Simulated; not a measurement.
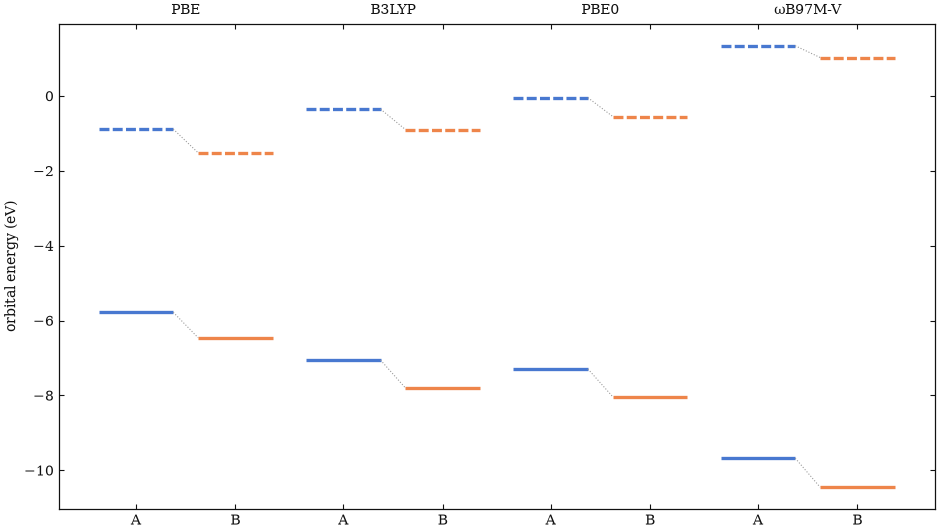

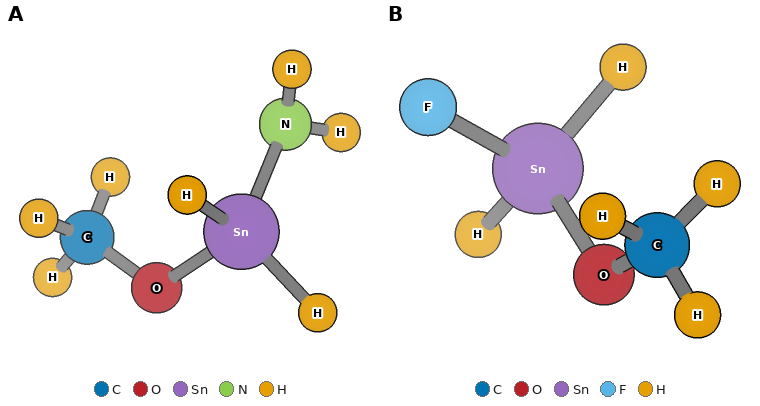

One change: A, CH₇NOSn (SMILES C[O][SnH2][NH2]), becomes B, CH₅FOSn (SMILES C[O][SnH2][F]). NH₂ on Sn is replaced by F. HOMO (solid) and LUMO (dashed) computed in def2-TZVPP at PBE0-D4/def2-TZVP geometries, both minima by their frequencies, gas phase. Empty levels above zero depend strongly on the basis.

Question: What does the change do to HOMO and LUMO?

Answer: PBE: the HOMO falls by 0.68 eV, the LUMO falls by 0.63 eV, and the separation goes from 4.89 to 4.94 eV. B3LYP: the HOMO falls by 0.74 eV, the LUMO falls by 0.55 eV, and the separation goes from 6.70 to 6.90 eV. PBE0: the HOMO falls by 0.74 eV, the LUMO falls by 0.50 eV, and the separation goes from 7.25 to 7.49 eV. ωB97M-V: the HOMO falls by 0.77 eV, the LUMO falls by 0.31 eV, and the separation goes from 11.02 to 11.48 eV.

Question: Do the functionals agree on the effect?

Answer: They agree on the direction for both levels; the HOMO shift lies between −0.77 and −0.68 eV and the LUMO shift between −0.63 and −0.31 eV, while the separations themselves differ by up to 6.5 eV between functionals.

Note: core potentials past krypton; spin-orbit coupling is left out, and with Sn it can shift these values; one conformer of each flexible molecule.
